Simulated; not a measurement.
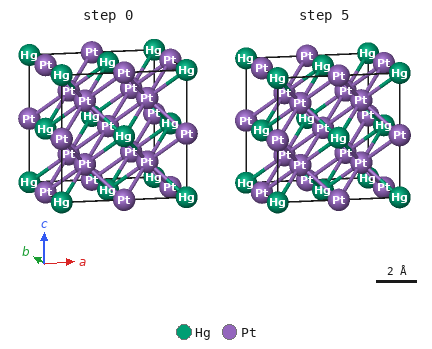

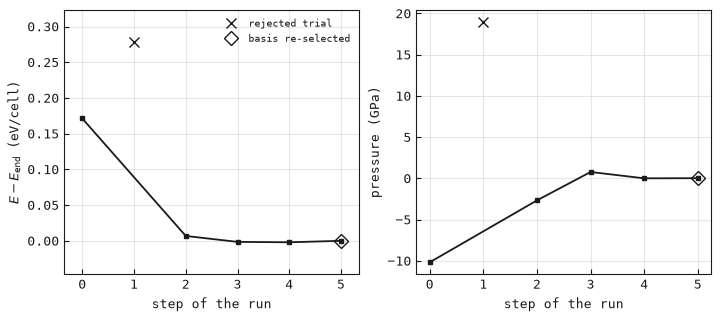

First and last geometry of a relaxation of crystalline HgPt3 (built on the BiF3 (D0_3)_225 type) (coarse preliminary run), with the history of the run. Style: ball-and-stick. Shown: the conventional cell (4 times the calculation's cell), slightly off an axis. Lengths and directions refer to the drawn axes.

Case: BiF3 (D0_3) type (Fm-3m, No. 225).

Computed with an electronic-structure code, DFT PBE, scalar-relativistic, plane waves, PAW.

The input:
```yaml
crystal:
  lattice:
    - [0.0, 3.3060505529, 3.3060505529]
    - [3.3060505529, 0.0, 3.3060505529]
    - [3.3060505529, 3.3060505529, 0.0]
  atoms:
    - { symbol: Hg, position: [0.0, 0.0, 0.0] }
    - { symbol: Pt, position: [0.5, 0.5, 0.5] }
    - { symbol: Pt, position: [0.25, 0.25, 0.25] }
    - { symbol: Pt, position: [0.75, 0.75, 0.75] }
basis:
  ecutwfc: 420
kpoints:
  mp_grid: { grid: [4, 4, 4] }
hamiltonian:
  xc: pbe
scf:
  occupations: { method: gaussian, width: 0.1 }
  lower_state_search: "off"
output:
  forces: true
  stress: true
  eigenvalues: true
relax:
  adjacent_minimum: "off"
  f_tol: 0.04
  max_steps: 70
  cell: { stress_tol: 0.4 }
```

Run as
```bash
dft run input.yaml --threads 1 --pin off --max-ram 2560MiB --backend cpu --events-out ev --progress --plain --runs-dir out
```

### Did the run converge, and what did it change?

It converged. The energy falls by 0.171 eV per cell of the calculation in 3 accepted moves (5 points after the start). All forces vanish by symmetry, so only the cell relaxes. The pressure goes from −10.18 to 0.02 GPa. The line search rejected the trial step at point 1 of the run. The SCF was repeated once at an unchanged geometry on a basis and grid sized afresh for the cell, which shifted the energy by 2.0 meV per cell of the calculation at most. No atom moves by more than 0.005 Å relative to the cell. Cell: a = b = c 6.612 → 6.460 Å (−2.3 %). Volume −6.7 %. Some distances before and after: Pt2–Pt3 2.863 → 2.797 Å, Hg1–Pt3 2.863 → 2.797 Å. The space group stays Fm-3m (No. 225). The run took 12 s on 1 thread of Arm Neoverse V1, on a shared host, peak memory 0.33 GiB.

```
step  E − E(0), meV/atom  pressure, GPa  volume, Å³/atom                      note
   0                0.00         -10.18           18.068                          
   1               26.80          18.98           15.552                  rejected
   2              -41.11          -2.67           17.102                          
   3              -43.19           0.78           16.784                          
   4              -43.32           0.01           16.851                          
   5              -42.82           0.02           16.851  same geometry, new basis
```
